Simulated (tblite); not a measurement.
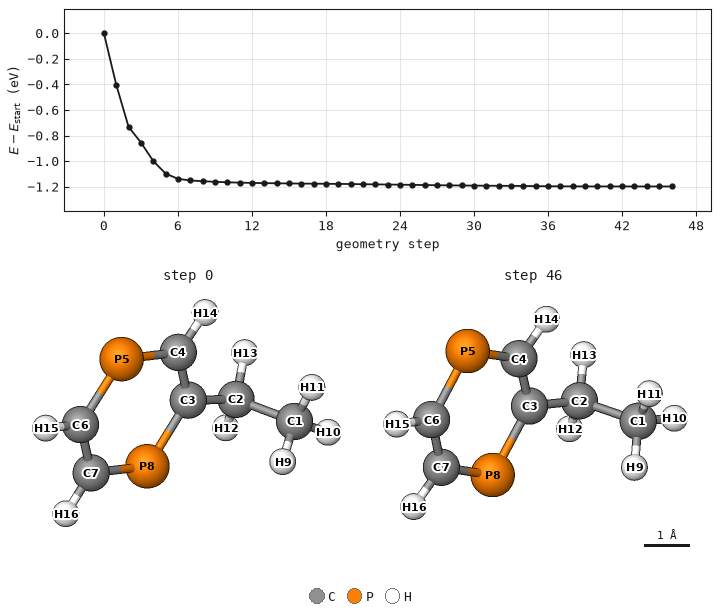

First and last geometry of a relaxation of C6H8P2, with the history of the run. Style: ball-and-stick. Shown at a tilt.

These are results of GFN2-xTB geometry optimisation, gas phase in tblite, not measurements. 

What do the curves and the structures tell?

It converged. The energy falls by 1.197 eV in 46 geometry steps. The largest move after the best rigid fit is that of H10, 0.33 Å. By element the largest moves are H 0.33 Å, P 0.26 Å, C 0.18 Å. Near-neighbour distances that change, for instance: P5–P8 3.094 → 3.548 Å, C2–H13 1.133 → 1.092 Å, C1–H10 1.112 → 1.087 Å, C1–C2 1.517 → 1.529 Å. Among the angles between lasting bonds that change: C4–P5–C6 120.9° → 102.3°, C3–P8–C7 120.4° → 102.9°, C3–C4–P5 117.3° → 130.3°.

The GFN2-xTB geometry optimisation behind this (16 atoms in its input) needed 0.27 s (wall time) on one thread of Arm Neoverse V2, with a peak memory of 0.18 GiB. The host was shared with other jobs.
